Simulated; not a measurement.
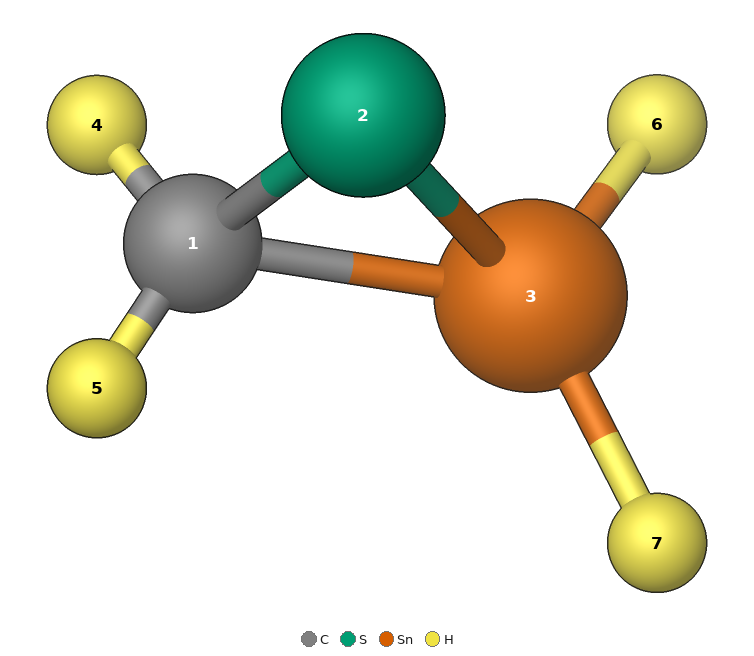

The geometry was computed by an optimisation with PBE0-D4/def2-TZVP. No frequency run is at hand to confirm it as a minimum.

Give the bond lengths.

```tsv
bond	length (Å)
C1–S2	1.841
C1–Sn3	2.114
C1–H4	1.085
C1–H5	1.085
S2–Sn3	2.379
Sn3–H6	1.692
Sn3–H7	1.692
```

Time and hardware: the PBE0-D4/def2-TZVP run behind this (7 atoms in its input) took 27 s (wall time) on 2 threads of Arm Neoverse V1. The host was shared, and the program was a development build.
